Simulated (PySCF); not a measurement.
C$_{4}$H$_{7}$FSe (SMILES C/C(=C\F)C[SeH])

Input

```
{"job": {"kind": "uv", "xc": "B3LYP", "basis": "def2-SVPD", "nstates": 5, "ntriplets": 2}, "charge": 0, "multiplicity": 1}
C     -1.201672    -0.638734     0.426423
C     -0.170098     0.144271    -0.314265
C     -0.271882     1.470017    -0.352718
F     -1.403462     2.118029     0.113921
C      1.115512    -0.422647    -0.682360
Se     1.972833    -1.115173     0.976852
H     -2.075911    -0.117964     0.692652
H     -0.798653    -1.136628     1.321432
H     -1.603770    -1.433051    -0.306898
H      0.470882     2.162067    -0.614241
H      1.874955     0.349602    -1.087936
H      1.042515    -1.329175    -1.374892
H      2.334794     0.143535     1.681475
```

Command:

```sh
OMP_NUM_THREADS=1 python probes_run.py task.json out
```

Geometry: GFN2-xTB, normal-mode sample at 300 K.

The calculation used PySCF, B3LYP/def2-SVPD, SCF density, gas phase.

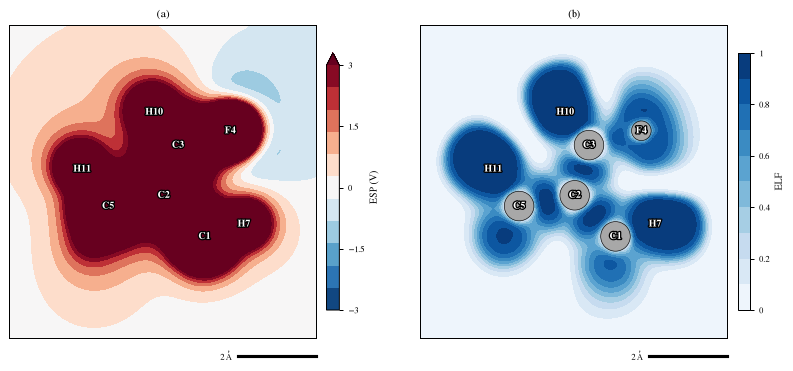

Figure 1. (a) electrostatic potential; (b) electron localisation function on the plane of atoms C2, C3 and F4. Grey discs cover the atomic cores in the ELF map.

Describe what can be read from this map.

Atoms in the plane: C, F and H.
C–C (1.33 Å): the ELF peaks at about 0.95 between the atoms; a short, multiple covalent bond.
C–F (1.38 Å): the ELF peaks at about 0.85 between the atoms (a polar covalent bond).
C–H (1.05 Å): the ELF climbs to about 1 towards the hydrogen, as it does in any bond to H (a covalent bond by its length).
C–C (1.45 Å): the ELF peaks at about 0.95 between the atoms (localised, covalent bonding).
The ELF also peaks beside F4, away from the bonds: lone-pair regions.
In this plane, outside the dense part of the molecule, the potential is most negative (−1.0 V) near F4.

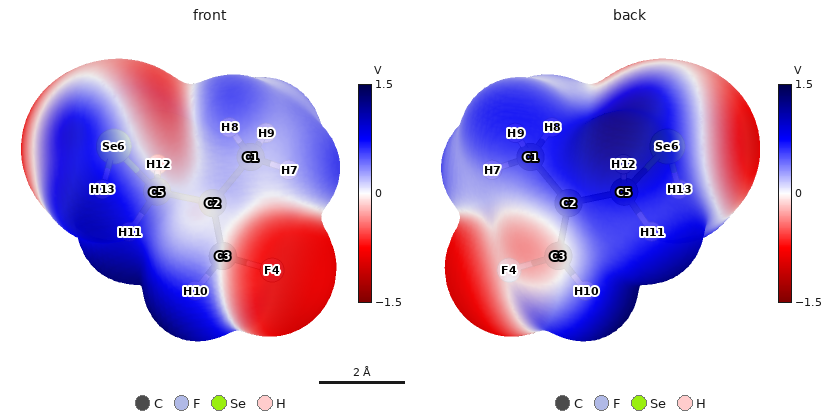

Figure 2. The electrostatic potential painted on the density surface at 0.002 e/bohr³, seen from the front and from behind; the colour scale runs from red (negative) to blue (positive).

Describe the electrostatic potential map.

The most negative region (about −0.9 V) lies over F4 and Se6, the most positive (about +1.3 V) over H10 and H11.

How polar is the molecule by this calculation?

Its dipole moment is 1.13 D.

Cost: the TDDFT B3LYP/def2-SVPD run behind this (13 atoms in its input) took 55 s of wall time on one thread of Arm Neoverse N1, with a peak memory of 0.86 GiB. The host was shared with other jobs.
